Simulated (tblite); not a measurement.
# C$_{6}$H$_{8}$ClNSi: geometry relaxation

System: C$_{6}$H$_{8}$ClNSi.
Method: GFN2-xTB geometry optimisation, gas phase (tblite 0.8.0).

It belongs to a series of runs on one base structure; here: H on C replaced by CH2CN.

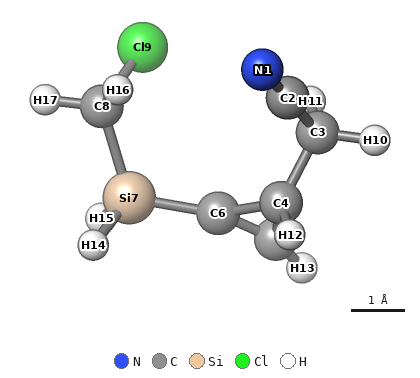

**Figure 1.** The structure as given in the input (ball-and-stick view, seen at a tilt; atoms are numbered from 1 in the order of the input).

### Input
```
{"job": {"kind": "relax", "xc": "GFN2-xTB", "basis": "xTB"}, "charge": 0, "multiplicity": 1}
N     -1.695700     1.687000     1.993200
C     -1.797800     0.705600     1.382200
C     -1.879700    -0.544600     0.617600
C     -1.342200    -0.181100    -0.743000
C     -0.789700    -1.212000    -1.568500
C      0.044700    -0.356300    -1.073300
Si     1.623400     0.285900    -0.852800
C      2.085300     0.696300     0.894400
Cl     1.951400    -0.765500     1.912400
H     -2.937300    -0.859600     0.529000
H     -1.332400    -1.348900     1.100600
H     -1.899600     0.586700    -1.245000
H     -0.969300    -2.060100    -2.177700
H      1.773000     1.515200    -1.668000
H      2.627400    -0.646400    -1.408300
H      1.420900     1.456000     1.330200
H      3.110500     1.053800     0.967100
```

The first line tells a small driver script what to run in tblite; the rest is the geometry in Å.

Command:
```bash
OMP_NUM_THREADS=1 python <driver script> task.json out
```

### Output
```
step      E/eV     max force
  0    -706.55857    5.127
  1    -706.87136    5.555
  2    -706.80145    7.116
  3    -707.08709    1.199
  4    -707.11963    1.061
  5    -707.15563    1.265
  6    -707.17900    0.367
  7    -707.18563    0.190
  8    -707.19211    0.296
  9    -707.19683    0.290
 10    -707.19961    0.151
 11    -707.20144    0.115
 12    -707.20333    0.175
 13    -707.20535    0.184
 14    -707.20699    0.142
 15    -707.20813    0.082
 16    -707.20906    0.076
 17    -707.21000    0.108
 18    -707.21109    0.116
 19    -707.21234    0.091
 20    -707.21376    0.117
 21    -707.21525    0.134
 22    -707.21665    0.086
 23    -707.21789    0.079
 24    -707.21906    0.093
 25    -707.22026    0.132
 26    -707.22151    0.116
 27    -707.22286    0.100
 28    -707.22425    0.094
 29    -707.22549    0.110
 30    -707.22644    0.107
 31    -707.22718    0.071
 32    -707.22791    0.072
 33    -707.22873    0.094
 34    -707.22954    0.105
 35    -707.23026    0.070
 36    -707.23090    0.063
 37    -707.23158    0.085
 38    -707.23229    0.107
 39    -707.23292    0.076
 40    -707.23338    0.055
 41    -707.23376    0.061
 42    -707.23421    0.096
 43    -707.23478    0.097
 44    -707.23550    0.102
 45    -707.23631    0.109
 46    -707.23715    0.096
 47    -707.23794    0.112
 48    -707.23866    0.075
 49    -707.23932    0.079
 50    -707.23988    0.063
 51    -707.24028    0.066
 52    -707.24051    0.046
 53    -707.24066    0.025
 54    -707.24077    0.029
 55    -707.24086    0.034
 56    -707.24093    0.025
 57    -707.24102    0.024
 58    -707.24112    0.034
 59    -707.24125    0.045
 60    -707.24135    0.038
 61    -707.24142    0.026
 62    -707.24148    0.024
 63    -707.24153    0.032
 64    -707.24160    0.037
 65    -707.24164    0.022
 66    -707.24167    0.011
 67    -707.24168    0.016
 68    -707.24171    0.024
 69    -707.24173    0.022
 70    -707.24175    0.010
 71    -707.24176    0.010
 72    -707.24177    0.014
 73    -707.24178    0.012
 74    -707.24178    0.007
```

### Trajectory as extended XYZ (Å, eV, eV/Å), 6 of the 75 frames kept, from step=0 to step=74
```
17
Properties=species:S:1:pos:R:3:forces:R:3 step=0 energy=-706.55857
N    -1.6957    1.6870    1.9932   -0.1800  -1.7920  -1.2820
C    -1.7978    0.7056    1.3822    0.0720   0.7570   1.2890
C    -1.8797   -0.5446    0.6176   -0.8290   1.1690   0.6670
C    -1.3422   -0.1811   -0.7430   -2.8490   0.7270   0.8250
C    -0.7897   -1.2120   -1.5685    0.2200  -2.1120  -1.6200
C     0.0447   -0.3563   -1.0733   -1.0820  -1.3890  -0.5450
Si    1.6234    0.2859   -0.8528    4.7400   1.6000  -1.1230
C     2.0853    0.6963    0.8944   -0.0790   0.5380   1.0800
Cl    1.9514   -0.7655    1.9124   -0.0030   0.0080   0.0390
H    -2.9373   -0.8596    0.5290    0.2850   0.1970   0.1590
H    -1.3324   -1.3489    1.1006    0.2550   0.0720   0.0700
H    -1.8996    0.5867   -1.2450   -0.4490   0.6350   0.0220
H    -0.9693   -2.0601   -2.1777   -0.0370  -0.1060  -0.0200
H     1.7730    1.5152   -1.6680   -0.1090  -0.0010   0.1830
H     2.6274   -0.6464   -1.4083   -0.1190  -0.0290   0.1570
H     1.4209    1.4560    1.3302    0.2080  -0.2340   0.0130
H     3.1105    1.0538    0.9671   -0.0460  -0.0420   0.0870
17
Properties=species:S:1:pos:R:3:forces:R:3 step=15 energy=-707.20813
N    -1.6964    1.6605    2.0154    0.0090  -0.0120  -0.0070
C    -1.8077    0.6873    1.4252    0.0210  -0.0470   0.0500
C    -1.9221   -0.5100    0.6318    0.0190   0.0340  -0.0100
C    -1.4259   -0.2064   -0.7796    0.0600   0.0480   0.0290
C    -0.8007   -1.2616   -1.6149    0.0010  -0.0040   0.0230
C     0.0442   -0.3928   -1.1186    0.0050   0.0090   0.0160
Si    1.7547    0.3149   -0.9316   -0.0170  -0.0110  -0.0580
C     2.1060    0.7140    0.9059   -0.0490  -0.0010  -0.0340
Cl    1.9347   -0.7695    1.8864   -0.0210  -0.0110  -0.0050
H    -2.9711   -0.8285    0.6213    0.0430   0.0250  -0.0190
H    -1.3192   -1.3021    1.0879   -0.0050   0.0550  -0.0180
H    -1.9676    0.6096   -1.2537   -0.0300  -0.0450  -0.0100
H    -1.0006   -2.1296   -2.1937    0.0140  -0.0180   0.0050
H     1.8095    1.5815   -1.6700    0.0200  -0.0050   0.0020
H     2.7250   -0.6738   -1.4036    0.0010   0.0140   0.0100
H     1.4099    1.4418    1.3172   -0.0230  -0.0100   0.0290
H     3.1204    1.0768    1.0647   -0.0480  -0.0190  -0.0050
17
Properties=species:S:1:pos:R:3:forces:R:3 step=30 energy=-707.22644
N    -1.6432    1.6420    2.1109    0.0420   0.0980   0.0130
C    -1.7448    0.7079    1.4602    0.0020  -0.0520  -0.0310
C    -1.8687   -0.4641    0.6346    0.0090  -0.0170   0.0040
C    -1.4032   -0.1934   -0.7922   -0.0160   0.0310   0.0120
C    -0.7792   -1.2781   -1.5919   -0.0240  -0.0210  -0.0050
C     0.0573   -0.3621   -1.1740   -0.0240  -0.0230   0.0380
Si    1.7650    0.3389   -0.9756   -0.0100  -0.0240  -0.0020
C     2.0085    0.6898    0.8867   -0.0050   0.0300   0.0170
Cl    1.8226   -0.8270    1.8112   -0.0030  -0.0210  -0.0180
H    -2.9183   -0.7758    0.6407   -0.0220  -0.0020  -0.0190
H    -1.2691   -1.2590    1.0829    0.0670  -0.0520   0.0110
H    -1.9919    0.5730   -1.2902    0.0030   0.0150  -0.0230
H    -0.9730   -2.1871   -2.1071    0.0130   0.0130  -0.0080
H     1.8822    1.6038   -1.7034   -0.0160   0.0320  -0.0020
H     2.7579   -0.6470   -1.3973    0.0080  -0.0260  -0.0240
H     1.2825    1.3866    1.2995   -0.0140   0.0190  -0.0210
H     3.0084    1.0637    1.0949   -0.0110  -0.0010   0.0590
17
Properties=species:S:1:pos:R:3:forces:R:3 step=44 energy=-707.23550
N    -1.5454    1.6714    2.0714    0.0080  -0.0300  -0.0450
C    -1.6838    0.7185    1.4534    0.0170   0.0270   0.0370
C    -1.8345   -0.4635    0.6460    0.0170   0.0100   0.0090
C    -1.3892   -0.1883   -0.7879   -0.0600  -0.0820  -0.0080
C    -0.7720   -1.2819   -1.5843   -0.0350   0.0160  -0.0120
C     0.0673   -0.3645   -1.1759   -0.0400  -0.0020  -0.0290
Si    1.7710    0.3473   -0.9826   -0.0250   0.0070   0.0000
C     1.9539    0.6851    0.8908   -0.0100  -0.0140  -0.0040
Cl    1.7374   -0.8624    1.7599    0.0180   0.0240   0.0130
H    -2.8855   -0.7749    0.6730    0.0500   0.0180  -0.0100
H    -1.2183   -1.2584    1.0785   -0.0210   0.0250   0.0030
H    -1.9871    0.5732   -1.2858    0.0470  -0.0180   0.0160
H    -0.9696   -2.1948   -2.0913    0.0120   0.0200  -0.0040
H     1.8686    1.6203   -1.7013    0.0120   0.0020   0.0070
H     2.7534   -0.6450   -1.4174    0.0230   0.0250   0.0180
H     1.1932    1.3615    1.2760    0.0050   0.0000   0.0030
H     2.9335    1.0686    1.1674   -0.0190  -0.0280   0.0070
17
Properties=species:S:1:pos:R:3:forces:R:3 step=59 energy=-707.24125
N    -1.4551    1.7044    2.0139   -0.0020  -0.0370  -0.0210
C    -1.6209    0.7328    1.4330    0.0190   0.0370   0.0170
C    -1.8028   -0.4653    0.6563   -0.0040  -0.0050   0.0190
C    -1.3934   -0.2103   -0.7906    0.0130   0.0070   0.0030
C    -0.7845   -1.2933   -1.6045    0.0080   0.0080   0.0070
C     0.0590   -0.3771   -1.2024    0.0010   0.0180  -0.0090
Si    1.7525    0.3528   -0.9789   -0.0020   0.0030  -0.0150
C     1.9069    0.6719    0.9004    0.0020  -0.0020  -0.0090
Cl    1.6905   -0.8761    1.7659    0.0050   0.0000   0.0070
H    -2.8546   -0.7629    0.7149   -0.0040  -0.0100  -0.0020
H    -1.1847   -1.2568    1.0898   -0.0020   0.0040  -0.0050
H    -1.9927    0.5587   -1.2719   -0.0010  -0.0020  -0.0260
H    -0.9810   -2.1978   -2.1253   -0.0100  -0.0130  -0.0030
H     1.8555    1.6368   -1.6789   -0.0150  -0.0120   0.0140
H     2.7734   -0.6063   -1.4007   -0.0090   0.0000   0.0050
H     1.1423    1.3459    1.2805   -0.0030   0.0070   0.0100
H     2.8826    1.0546    1.1887    0.0070  -0.0020   0.0090
17
Properties=species:S:1:pos:R:3:forces:R:3 step=74 energy=-707.24178
N    -1.4359    1.7056    2.0065    0.0040   0.0060   0.0010
C    -1.6094    0.7352    1.4265   -0.0060  -0.0040  -0.0020
C    -1.7999   -0.4632    0.6527    0.0000   0.0000  -0.0020
C    -1.3968   -0.2112   -0.7968    0.0000   0.0030  -0.0010
C    -0.7862   -1.2965   -1.6064    0.0030  -0.0030   0.0010
C     0.0552   -0.3761   -1.2089   -0.0030   0.0010   0.0020
Si    1.7461    0.3547   -0.9744   -0.0010   0.0000   0.0030
C     1.9065    0.6707    0.9057   -0.0010  -0.0010   0.0010
Cl    1.6923   -0.8761    1.7747    0.0000   0.0010  -0.0030
H    -2.8509   -0.7627    0.7174   -0.0010   0.0030   0.0050
H    -1.1778   -1.2534    1.0826   -0.0040  -0.0060   0.0010
H    -1.9991    0.5523   -1.2833    0.0000   0.0010  -0.0020
H    -0.9849   -2.2027   -2.1238    0.0030  -0.0040   0.0010
H     1.8382    1.6421   -1.6675    0.0020   0.0020   0.0010
H     2.7665   -0.6044   -1.3959    0.0020   0.0020  -0.0050
H     1.1448    1.3463    1.2895    0.0030  -0.0010   0.0020
H     2.8843    1.0513    1.1913   -0.0020  -0.0010  -0.0020
```

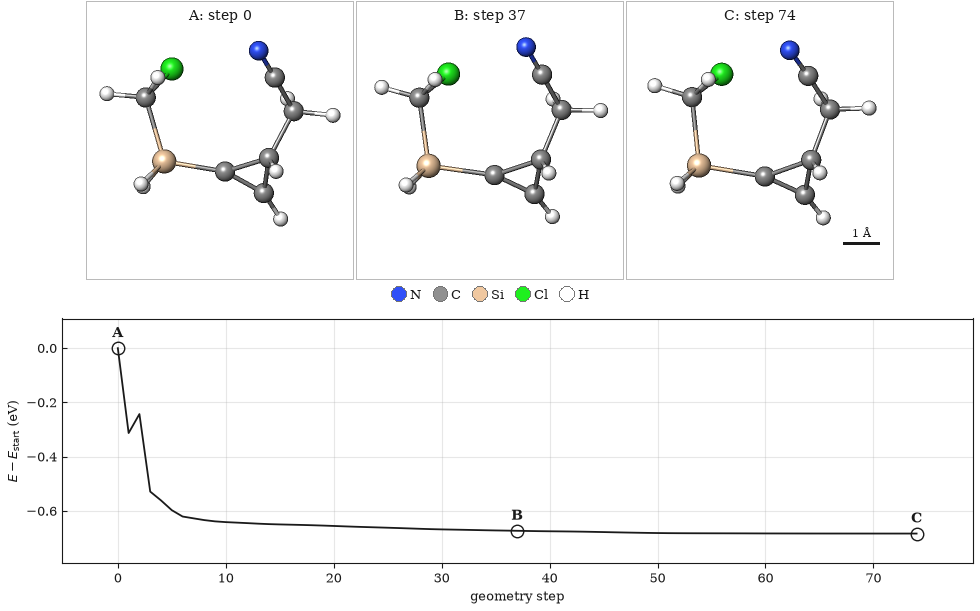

**Figure 2.** Frames of the relaxation (ball-and-stick view, seen at a tilt) above the curves, on which the letters mark them (steps are counted from 0).

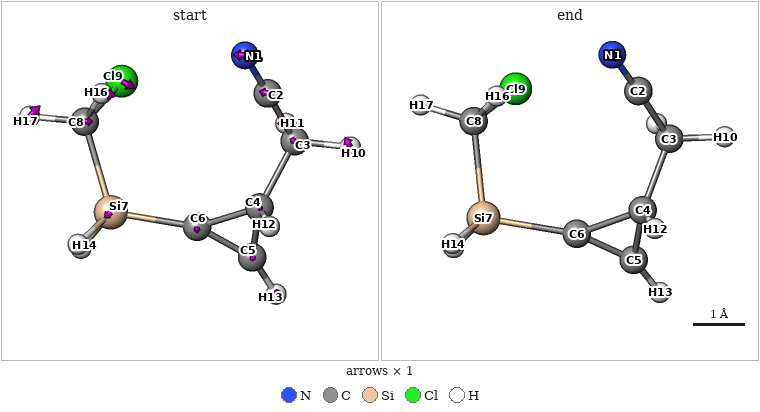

**Figure 3.** Before (left) and after (right) the relaxation, at one scale (ball-and-stick view, seen at a tilt). The pink arrows give the displacements, at true length. The energy falls by 0.683 eV in 74 geometry steps. The largest force component goes from 4.7 to 0.006 eV/Å. The largest moves after the best rigid fit, 0.32 Å, are those of Cl9 and H17. Largest moves by element: H 0.32 Å, Cl 0.31 Å, N 0.26 Å, C 0.20 Å, Si 0.19 Å. Among the contacts that change: C6–Si7 1.719 → 1.857 Å, C4–C6 1.436 → 1.518 Å, Si7–C8 1.853 → 1.913 Å, C4–C5 1.432 → 1.485 Å. Among the angles that change: C6–Si7–C8 115.6° → 105.4°, H14–Si7–H15 104.3° → 113.3°, C2–C3–C4 104.2° → 109.8°. (Atoms are counted from 1 in the order of the input.)

### Key numbers

```csv
quantity,value
outcome,converged
total energy,−707.2418 eV
hardware,"1 CPU thread, shared host"
wall time,1.1 s
peak memory,0.18 GiB
```

Hardware used: one thread of Arm Neoverse N1. The machine was shared with other jobs.
